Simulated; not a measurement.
# CoRu2: properties of a relaxed candidate

Aim: for this structure of CoRu2, see whether it has a gap, which orbitals make up the states near it and how charge is shared.

Computed with an electronic-structure code (DFT PBE, scalar-relativistic, plane waves, PAW, unless a step's input says otherwise).

2 further runs of the same task are left out: 1 that didn't finish, 1 set aside as unsound or not needed.

## Step 1: The system as given

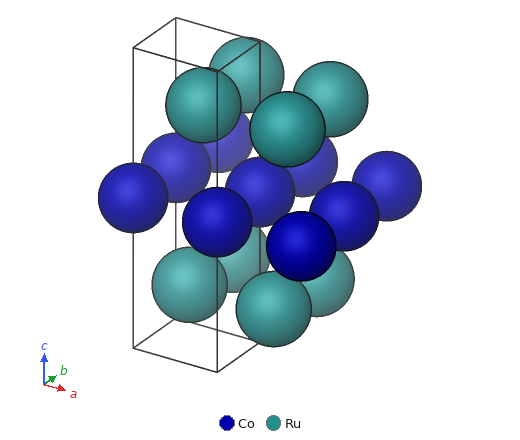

Start, viewed slightly off an axis; cobalt blue, ruthenium teal. 2×2×1 cells are drawn. Atoms on the faces are drawn again on the opposite ones.

Coordinates:

```cif
data_structure
_symmetry_space_group_name_H-M 'P 1'
_symmetry_Int_Tables_number 1
_cell_length_a 2.6526
_cell_length_b 2.6526
_cell_length_c 6.3750
_cell_angle_alpha 90.000
_cell_angle_beta 90.000
_cell_angle_gamma 120.000
_cell_volume 38.85
loop_
_atom_site_label
_atom_site_type_symbol
_atom_site_fract_x
_atom_site_fract_y
_atom_site_fract_z
_atom_site_occupancy
Co1 Co 0.00000 0.00000 0.50000 1
Ru1 Ru 0.66667 0.33333 0.82906 1
Ru2 Ru 0.33333 0.66667 0.17094 1
```

The cell was relaxed beforehand at this level, from a generated guess; it needn't be the stable form of this composition. At a tolerance of 0.05 Å it has space group P-3m1 (No. 164); it has 12.95 Å³/atom, an uncorrected energy of +0.18 eV/atom over the elements.

## Step 2: Electronic structure at the relaxed geometry

input.yaml reads:

```yaml
crystal:
  lattice:
    - [2.6526000261, 0.0, 0.0]
    - [-1.3263000131, 2.2972190087, 0.0]
    - [0.0, 0.0, 6.3749698413]
  atoms:
    - { symbol: Co, position: [0.0, 0.0, 0.5], spin: 1.32 }
    - { symbol: Ru, position: [0.6666666667, 0.3333333333, 0.8290605006] }
    - { symbol: Ru, position: [0.3333333333, 0.6666666667, 0.1709394994] }
basis:
  ecutwfc: 420
kpoints:
  mp_grid: { grid: [18, 18, 8] }
  band_path:
    path:
      - [[0.0, 0.0, 0.0], [0.5, 0.0, 0.0], [0.33333333, 0.33333333, 0.0], [0.0, 0.0, 0.0], [0.0, 0.0, 0.5], [0.5, 0.0, 0.5], [0.33333333, 0.33333333, 0.5], [0.0, 0.0, 0.5]]
      - [[0.5, 0.0, 0.5], [0.5, 0.0, 0.0]]
      - [[0.33333333, 0.33333333, 0.5], [0.33333333, 0.33333333, 0.0]]
    npoints: 14
hamiltonian:
  xc: pbe
scf:
  occupations: { method: gaussian, width: 0.1 }
  n_extra_bands: 7
output:
  forces: true
  stress: true
  eigenvalues: true
  populations: true
  dos: { projected: true, de: 0.02, nscf_kmesh: { grid: [22, 22, 10] } }
  bader: true
  write_density: true
  write_potential: true
  elf: true
  volumetric_format: npy
magnetization:
  spin_polarized: true
checkpoint:
  read: start.run
  write: ck
  compress: false
  write_wavefunctions: false
  write_every: 100000
```

The run is started by

```bash
$ dft run input.yaml --threads 1 --pin off --max-ram 2560MiB --backend cpu --events-out ev --progress --plain --runs-dir out
```

The log of the run, cut to the lines that bear on the results:

```text
Warning: checkpoint.read: spin seed differs: saved 09d29824165a…, current 04b0f16753f6…; the loaded state replaces the seed-built initial guess (but the starting_ns of a DFT+U solve that opens without the state's occupation matrices), so the run may converge into the producing seed's [...]
Warning: RAYON_NUM_THREADS=1 ignored (pool sized by the plan → 1); use --threads N
scf.n_extra_bands = 7 over 25 filled bands (N_el = 49.0): the run solves 32 bands
[...]
Pseudopotentials: kind: paw
Pseudopotential: Co, paw, valence charge 17, recommended cutoff 420 eV (normal), Co.paw
Pseudopotential: Ru, paw, valence charge 16, recommended cutoff 420 eV (normal), Ru.paw
Functional definition: PBE
[...]
Crystal: 3 atoms, lattice volume = 38.847 Å³
Basis set: ecut = 420 eV, 771 PW (Γ), exchange–correlation on 36×36×90 points (8 copies of the dense FFT grid, shifted against one another)
Bands: 32, of which v1, the nominal top of the filled ones, is band 25 counted from 1 (24 counted from 0)
Symmetry: 12 space group operations
Space group: P-3m1 (ITA 164), of the structure as read, at distance tolerance 3.4e-5 Å
Magnetic group: BNS 164.85 (UNI 1315), of the structure as read, at distance tolerance 3.4e-5 Å
k-points: 266 of 2592
[...]
Stability of the state it starts from, as read at its close in the collinear treatment: not read negative (Ritz values of 1 − χ₀K, real part plus size of imaginary part, from 0.10 to 1.1, by its mixing steps under the symmetry group of the SCF that read it); its run was given moments
[...]
SCF iter   2: F=-16882.993975 eV  HF=-16882.993975 eV  |F-HF|=1.26e-8  |Δ(HF+E_count)|=   5.84e-9  Δρ=3.62e-6 (↑1.81e-6 ↓3.62e-6)  dr2=1.33e-8  dr2_m=3.26e-10  M=1.046 μB ∫|m|=1.372 μB  ethr=3.58e-12  ⟨swp⟩=9.5  Hψ=104154  notcnv=0
[...]
NSCF: frozen V_eff on 129 k-points
NSCF: frozen V_eff on 472 k-points
SCF converged after 2 iterations
Magnetization: 1.0463 μB (25.0231 up, 23.9769 down)
Absolute magnetization: 1.3732 μB (∫|ρ↑−ρ↓|, with the PAW one-centre terms)
Spin contamination: 0.1672 ħ² per cell (⟨S²⟩ above its minimum at these occupations)
Per-site moments (μB) at R_I (Å): [(1.2015212369054997, 1.0713878348379855), (-0.0426635162000293, 1.0713878348379855), (-0.04266351620002924, 1.0713878348379855)]
Free energy (F): -16882.993975 eV
[...]
E sigma→0 (E₀):  -16882.983041 eV
Entropy (-TS):   -0.021866 eV (-7.289 meV/atom)
Fermi energy:    21.523785 eV
[...]
--- Forces (eV/Å), atoms counted from 1 ---
  atom   1  Co     0.00000000     0.00000000     0.00000000
  atom   2  Ru    -0.00000000    -0.00000000     0.00089553
  atom   3  Ru     0.00000000     0.00000000    -0.00089553
[...]
--- Stress (GPa, compression-positive) ---
       -0.034845      -0.000000       0.000000
       -0.000000      -0.034845       0.000000
       -0.000000      -0.000000      -0.032464
  P = ⅓ Tr σ = -0.0341 GPa (-0.341 kbar)
--- Band table (eV; the first three rows and the last of 532) ---
[...]
--- Löwdin populations: 3 sites ---
  site symbol       q [e]    m [muB]
     0     Co     16.6321     1.1928
     1     Ru     15.9919    -0.0553
     2     Ru     15.9919    -0.0553
  spilling = 0.007839 (of n_electrons = 49.000000)
--- Bader charges: 3 sites ---
  site symbol  charge [e]  shift [e]    m [muB]
     0     Co      0.1077     0.0011     1.1784
     1     Ru     -0.0539     0.0006    -0.0661
     2     Ru     -0.0539     0.0006    -0.0661
  estimated error of the sums over rays = 1.8e-4 e
```

Wall time 2.8 min (1 thread of AMD EPYC (Zen 3), shared host); peak memory 0.74 GiB.

start.run is the saved state of the run that this one goes on from.

Per atom:

```tsv
atom	moment in the atom's sphere (μB)	Löwdin electrons	Bader charge (e)	Bader volume (Å³)
Co1	1.20	16.63	+0.11	11.2
Ru2	-0.04	15.99	-0.05	13.8
Ru3	-0.04	15.99	-0.05	13.8
```

The Löwdin counts miss 0.38 of the 49 electrons, which the atomic orbitals do not span, so they are no charges.

From bands.tsv, the levels nearest the Fermi level at the path's corners, in eV from the Fermi level:

| point | band 24 up | band 23 dn | band 25 up | band 24 dn | band 25 dn | band 26 up | band 26 dn | band 27 up |
| --- | --- | --- | --- | --- | --- | --- | --- | --- |
| Γ | -1.72 | -1.26 | -0.97 | -1.12 | -0.06 | -0.97 | -0.06 | 0.13 |
| M | 0.82 | 0.74 | 1.19 | 1.43 | 1.53 | 1.96 | 1.93 | 2.16 |
| K | -0.52 | -0.17 | -0.50 | -0.17 | 0.52 | 0.61 | 0.90 | 0.61 |
| Γ | -1.72 | -1.26 | -0.97 | -1.12 | -0.06 | -0.97 | -0.06 | 0.13 |
| A | -1.23 | -1.12 | -1.23 | -0.20 | -0.20 | -0.16 | -0.20 | -0.16 |
| L | 0.47 | 0.41 | 0.59 | 0.57 | 0.74 | 0.69 | 1.27 | 1.96 |
| H | -0.79 | -0.28 | -0.06 | -0.28 | 0.84 | 1.12 | 1.37 | 1.12 |
| A | -1.23 | -1.12 | -1.23 | -0.20 | -0.20 | -0.16 | -0.20 | -0.16 |
| L | 0.47 | 0.41 | 0.59 | 0.57 | 0.74 | 0.69 | 1.27 | 1.96 |
| M | 0.82 | 0.74 | 1.19 | 1.43 | 1.53 | 1.96 | 1.93 | 2.16 |
| H | -0.79 | -0.28 | -0.06 | -0.28 | 0.84 | 1.12 | 1.37 | 1.12 |
| K | -0.52 | -0.17 | -0.50 | -0.17 | 0.52 | 0.61 | 0.90 | 0.61 |

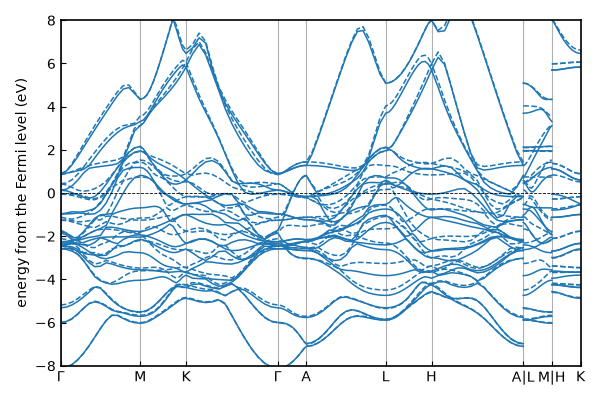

Bands along the path. Spin down is dashed. Deeper bands lie below the window drawn.

Counts of states by energy window (eV from the Fermi level), total and by projection:

| from | to | total | Co 3d | Ru 5s | Ru 4d |
| --- | --- | --- | --- | --- | --- |
| -8 | -7 | 0.16 | 0.00 | 0.09 | 0.00 |
| -7 | -6 | 0.38 | 0.00 | 0.19 | 0.04 |
| -6 | -5 | 3.22 | 0.18 | 0.45 | 2.31 |
| -5 | -4 | 3.14 | 0.38 | 0.21 | 2.37 |
| -4 | -3 | 3.84 | 1.10 | 0.14 | 2.45 |
| -3 | -2 | 4.94 | 1.85 | 0.17 | 2.73 |
| -2 | -1 | 5.00 | 2.36 | 0.16 | 2.27 |
| -1 | 0 | 4.30 | 1.91 | 0.10 | 2.13 |
| 0 | 1 | 3.84 | 1.40 | 0.10 | 2.22 |
| 1 | 2 | 2.95 | 0.53 | 0.12 | 2.20 |
| 2 | 3 | 0.89 | 0.07 | 0.16 | 0.45 |
| 3 | 4 | 0.86 | 0.05 | 0.19 | 0.26 |
| 4 | 5 | 0.74 | 0.04 | 0.18 | 0.14 |
| 5 | 6 | 0.68 | 0.02 | 0.15 | 0.08 |

Below -8 eV lie 24 or so more states.

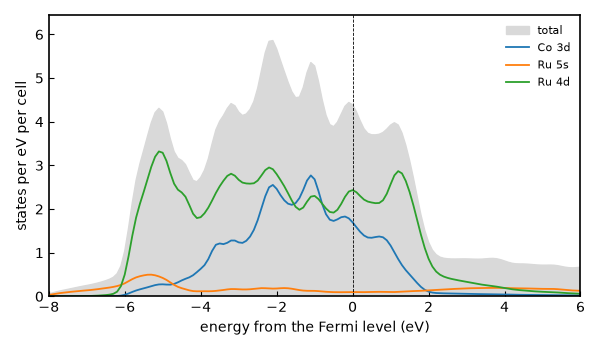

Total and projected density of states, smoothed over about 0.40 eV.

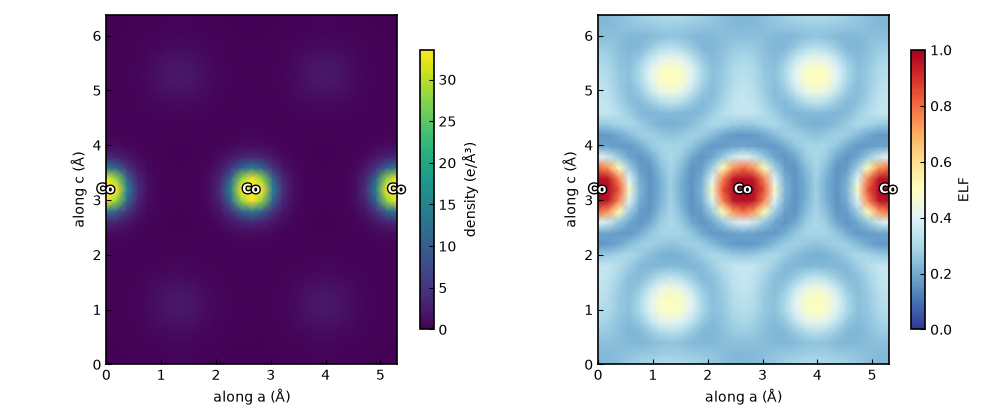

Density (left) and ELF (right) in a lattice plane of the grid's cell (edges 2.65 and 6.37 Å, at 0.000 of the third edge), which holds Co. Only atoms in the plane are labelled; the density scale stops at 33.55 e/Å³. Both are smooth fields of the valence electrons: close to the nuclei they are not physical.

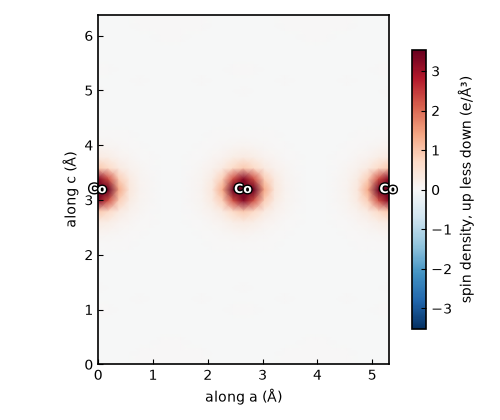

Spin density in a lattice plane of the grid's cell (edges 2.65 and 6.37 Å, at 0.000 of the third edge), which holds Co.

## Step 3: A further run, with the input changed

input.yaml reads:

```yaml
crystal:
  lattice:
    - [2.6526000261, 0.0, 0.0]
    - [-1.3263000131, 2.2972190087, 0.0]
    - [0.0, 0.0, 6.3749698413]
  atoms:
    - { symbol: Co, position: [0.0, 0.0, 0.5], spin: 1.32 }
    - { symbol: Ru, position: [0.6666666667, 0.3333333333, 0.8290605006] }
    - { symbol: Ru, position: [0.3333333333, 0.6666666667, 0.1709394994] }
basis:
  ecutwfc: 420
kpoints:
  mp_grid: { grid: [18, 18, 8] }
hamiltonian:
  xc: pbe
scf:
  occupations: { method: gaussian, width: 0.1 }
  max_iter: 75
output:
  forces: true
  eigenvalues: true
  stress: true
magnetization:
  spin_polarized: true
total_charge: -4
```

The run is started by

```bash
$ dft run input.yaml --threads 1 --pin off --max-ram 2560MiB --backend cpu --events-out ev --progress --plain --runs-dir out
```

The log of the run, cut to the lines that bear on the results:

```text
Warning: RAYON_NUM_THREADS=1 ignored (pool sized by the plan → 1); use --threads N
[...]
[... 4 set-up lines as earlier in the session ...]
[...]
Crystal: 3 atoms, lattice volume = 38.847 Å³
Basis set: ecut = 420 eV, 771 PW (Γ), exchange–correlation on 36×36×90 points (8 copies of the dense FFT grid, shifted against one another)
Bands: 33, of which v1, the nominal top of the filled ones, is band 27 counted from 1 (26 counted from 0)
[... 2 set-up lines as earlier in the session ...]
Magnetic group: BNS 164.85 (UNI 1315), of the structure as read, at distance tolerance 3.4e-5 Å
k-points: 266 of 2592
[...]
Starting moments: Σ|m| = 1.32 μB on 1 of 3 sites
[...]
SCF converged after 19 iterations
Magnetization: 0.4039 μB (26.7020 up, 26.2980 down)
Absolute magnetization: 0.4343 μB (∫|ρ↑−ρ↓|, with the PAW one-centre terms)
Spin contamination: 0.0123 ħ² per cell (⟨S²⟩ above its minimum at these occupations)
Per-site moments (μB) at R_I (Å): [(0.3052144107925332, 1.0713878348379855), (0.05497786353902827, 1.0713878348379855), (0.05497786353902842, 1.0713878348379855)]
Free energy (F): -16793.157381 eV
[...]
E sigma→0 (E₀):  -16793.146228 eV
Entropy (-TS):   -0.022304 eV (-7.435 meV/atom)
Fermi energy:    23.458999 eV
[...]
--- Forces (eV/Å), atoms counted from 1 ---
  atom   1  Co     0.00000000     0.00000000     0.00000000
  atom   2  Ru     0.00000000     0.00000000    -0.90691706
  atom   3  Ru    -0.00000000    -0.00000000     0.90691706
[...]
--- Stress (GPa, compression-positive) ---
      -37.285709      -0.000000      -0.000000
       -0.000000     -37.285709      -0.000000
        0.000000       0.000000     -40.985792
  P = ⅓ Tr σ = -38.5191 GPa (-385.191 kbar)
--- Band table (eV; the first three rows and the last of 532) ---
[...]
```

It took 2.2 min on 1 thread of AMD EPYC (Zen 3), shared host; peak memory 0.75 GiB.

## Step 4: Can this result be trusted?

This run ends as converged. It gives a pressure of -39 GPa, far from the sound run.

Look at the input: total_charge is -4. The net charge is not the one intended, so the run treats another number of electrons.

To undo it: delete total_charge (the default then holds).

```tsv
run	ending	energy change	pressure (GPa)	gap (eV)	abs. moment (μB)	force (eV/Å)	cycles	time
step 2	converged	-	0.0	0.00	1.37	0.00	-	2.8 min
altered	converged	not comparable	-38.5	0.00	0.43	0.91	19	2.2 min
```

A change of charge puts the total energy on another scale; the pressure goes from 0.0 to -38.5 GPa, the absolute moment goes from 1.37 to 0.43 μB and the largest force goes from 0.00 to 0.91 eV/Å. A charged periodic cell is neutralised by a uniform background, so its energy and pressure also depend on the cell's size.

## Step 5: Outcome

```
                 quantity                 value
                      gap          none (metal)
states at the Fermi level  4.28 per eV per cell
            Bader charges  Co +0.11, Ru -0.05 e
```

In words: There is no gap at this level. Of the projected weight within 0.25 eV of the Fermi level, the largest part is Ru 4d (57 %) and Co 3d (40 %). Bader charges reach 0.1 e, so charge transfer in this metal is small. Other magnetic orders were not searched.
